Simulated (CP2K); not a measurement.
**CH5AlFNO (SMILES N[CH](F)[AlH][OH]): MNDO**

What is the vertical singlet–triplet gap of CH5AlFNO at MNDO? 

Program for the calculation: CP2K 2026.2.

4 further runs of the same task are left out: 1 that didn't finish, 3 set aside as unsound or not needed.

### 1 The structure to begin with

CH5AlFNO: 10 atoms, total charge 0, spin state singlet. SMILES: `N[CH](F)[AlH][OH]`. Geometry: a rough force-field guess. This is one conformer, not always the lowest.

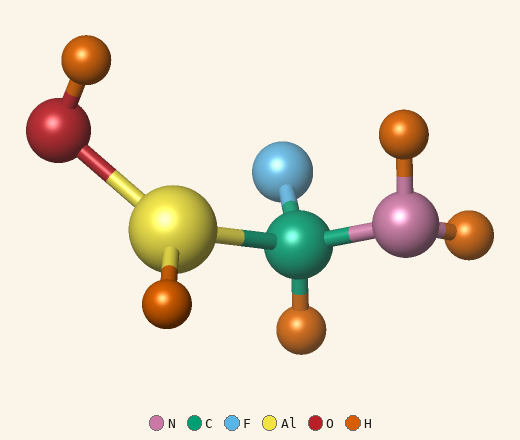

Viewed from a chosen angle; nitrogen pink, carbon teal, fluorine blue, aluminium yellow, oxygen red, hydrogen orange.

### 2 The energy at MNDO

molecule.xyz

```xyz
10

N      0.873000    -0.465700     1.405500
C      0.744100    -0.463100    -0.062500
F      1.523200     0.522900    -0.622800
Al    -1.063300    -0.171300    -0.663700
O     -1.552000     1.230600    -1.761900
H      0.648400     0.577800     1.705000
H      1.834100    -0.648000     1.671400
H      1.119800    -1.437800    -0.433200
H     -2.278300    -1.170900    -0.142000
H     -1.765800     1.974400    -1.093000
```

gas.inp

```
&GLOBAL
  PROJECT gas
  RUN_TYPE ENERGY
  PRINT_LEVEL MEDIUM
&END GLOBAL

&FORCE_EVAL
  METHOD Quickstep
  &DFT
    &QS
      METHOD MNDO
      EPS_DEFAULT 1.0E-10
      &SE
        &COULOMB
          CUTOFF [angstrom] 50
          RC_RANGE [angstrom] 0
        &END COULOMB
        &EXCHANGE
          CUTOFF [angstrom] 50
          RC_RANGE [angstrom] 0
        &END EXCHANGE
      &END SE
    &END QS
    &POISSON
      PERIODIC NONE
      POISSON_SOLVER ANALYTIC
    &END POISSON
    &SCF
      SCF_GUESS ATOMIC
      EPS_SCF 1.0E-07
      MAX_SCF 100
      ADDED_MOS 4
      &DIAGONALIZATION
        ALGORITHM STANDARD
      &END DIAGONALIZATION
      &MIXING
        METHOD DIRECT_P_MIXING
        ALPHA 0.4
      &END MIXING
    &END SCF
    &PRINT
      &MOMENTS
        PERIODIC F
        REFERENCE COM
        MAX_MOMENT 1
      &END MOMENTS
      &MO ON
        ENERGIES T
        OCCUPATION_NUMBERS T
        NDIGITS 6
        &EACH
          QS_SCF 0
        &END EACH
        ADD_LAST NUMERIC
      &END MO
      &HIRSHFELD OFF
      &END HIRSHFELD
    &END PRINT
  &END DFT
  &SUBSYS
    &CELL
      ABC 14.1 13.4 13.5
      PERIODIC NONE
    &END CELL
    &TOPOLOGY
      COORD_FILE_NAME molecule.xyz
      COORD_FILE_FORMAT XYZ
      &CENTER_COORDINATES
      &END CENTER_COORDINATES
    &END TOPOLOGY
  &END SUBSYS
&END FORCE_EVAL
```

Command:

```bash
$ OMP_NUM_THREADS=1 cp2k.psmp gas.inp > gas.out
```

What it wrote:

```text
CP2K| version string:                                       CP2K version 2026.2
[...]
 GLOBAL| Method name                                                        CP2K
[...]
 GLOBAL| Run type                                                         ENERGY
[...]
                             - Atoms:                                         10
[...]
                             - Spherical basis functions:                     25
[...]
 Number of electrons:                                                         30
[...]
     1 P_Mix/Diag. 0.40E+00    0.0     0.87248776       -39.3204676757 -3.93E+01
[...]
    21 DIIS/Diag.  0.32E-07    0.0     0.00000004       -46.1516440562  4.97E-14
  *** SCF run converged in    21 steps ***
  Core-core repulsion energy [eV]:                           2069.39064092644367
  Core Hamiltonian energy [eV]:                             -2073.37710247365703
  Two-electron integral energy [eV]:                        -2503.72728095355296
  Electronic energy [eV]:                                   -3325.24074295043374
  Total energy [eV]:                                        -1255.85010202398985
  Atomic reference energy [eV]:                              1252.09084519434487
  Heat of formation [kcal/mol]:                               -86.69052880089725
[...]
 SE_DIPOLE| Moment [Debye]          0.02879048       0.29791340      -1.34471222
 SE_DIPOLE| Derivative [a.u.]       0.00000000       0.00000000       0.00000000
 ENERGY| Total FORCE_EVAL ( QS ) energy [hartree]            -46.151644056184452
[...]
```

It took 0.42 s on 1 thread of Arm Neoverse N1, shared host; peak memory 0.13 GiB.

### 3 The triplet

molecule.xyz is that of step 2.

molecule.inp

```
&global
  project_name molecule
  run_type ENERGY
  print_level MEDIUM
&end global

&force_eval
  method Quickstep
  &dft
    multiplicity 3
    spin_polarized T
    &qs
      method MNDO
      eps_default 1.0E-10
      &se
        &coulomb
          cutoff [angstrom] 50
          rc_range [angstrom] 0
        &end coulomb
        &exchange
          cutoff [angstrom] 50
          rc_range [angstrom] 0
        &end exchange
      &end se
    &end qs
    &poisson
      periodic NONE
      poisson_solver ANALYTIC
    &end poisson
    &scf
      scf_guess ATOMIC
      eps_scf 1.0E-07
      max_scf 40
      &ot
        minimizer CG
        preconditioner FULL_SINGLE_INVERSE
      &end ot
      &outer_scf
        eps_scf 1.0E-07
        max_scf 10
      &end outer_scf
    &end scf
    # extra output
    &print
      &moments
        periodic F
        reference COM
        max_moment 1
      &end moments
      &mo_cubes
        nlumo 3
        nhomo -1
        write_cube F
      &end mo_cubes
      &hirshfeld OFF
      &end hirshfeld
    &end print
  &end dft
  &subsys
    # vacuum box
    &cell
      abc 14.1 13.4 13.5
      periodic NONE
    &end cell
    &topology
      coord_file_name molecule.xyz
      coord_file_format XYZ
      &center_coordinates
      &end center_coordinates
    &end topology
  &end subsys
&end force_eval
```

Command:

```bash
$ OMP_NUM_THREADS=1 cp2k.psmp -i molecule.inp > molecule.out 2>&1
```

What it wrote:

```text
CP2K| version string:                                       CP2K version 2026.2
[...]
 GLOBAL| Method name                                                        CP2K
[...]
 GLOBAL| Run type                                                         ENERGY
[...]
                             - Atoms:                                         10
[...]
                             - Spherical basis functions:                     25
[...]
 Number of electrons:                                                         16
[...]
     1 OT CG       0.80E-01    0.0     0.14874769       -40.6663198008 -4.07E+01
[...]
    31 OT CG       0.33E+00    0.0     0.00000009       -46.0133956200 -2.52E-12
  *** SCF run converged in    31 steps ***
  Core-core repulsion energy [eV]:                           2069.39064092644367
  Core Hamiltonian energy [eV]:                             -2045.02176297629057
  Two-electron integral energy [eV]:                        -2552.91409741674943
  Electronic energy [eV]:                                   -3321.47881168466529
  Total energy [eV]:                                        -1252.08817075822162
  Atomic reference energy [eV]:                              1252.09084519434487
  Heat of formation [kcal/mol]:                                 0.06167396702930
[...]
 SE_DIPOLE| Moment [Debye]          1.13157634      -2.59883867       1.03535220
 SE_DIPOLE| Derivative [a.u.]       0.00000000       0.00000000       0.00000000
 *** WARNING in qs_scf_post_se.F:140 :: Printing of MO cube files not ***
 *** implemented for Semi-Empirical method.                           ***
 ENERGY| Total FORCE_EVAL ( QS ) energy [hartree]            -46.013395619956469
[...]
```

It took 3.6 s on 1 thread of Arm Neoverse N1, shared host; peak memory 0.14 GiB.

### 4 What came out

At MNDO:

| quantity | value |
| --- | --- |
| singlet: total energy | -46.15164 Eh |
| singlet: dipole moment | 1.38 D |
| singlet: HOMO energy | -10.48 eV |
| singlet: LUMO energy | -0.40 eV |
| singlet: HOMO–LUMO gap | 10.08 eV |
| singlet: heat of formation | -86.7 kcal/mol |
| triplet: total energy | -46.01340 Eh |
| triplet: dipole moment | 3.02 D |
| triplet: heat of formation | 0.1 kcal/mol |
| vertical energy of the triplet above the singlet | 3.762 eV |

In words: At this shape the triplet lies 3.76 eV (363 kJ/mol) above the singlet.
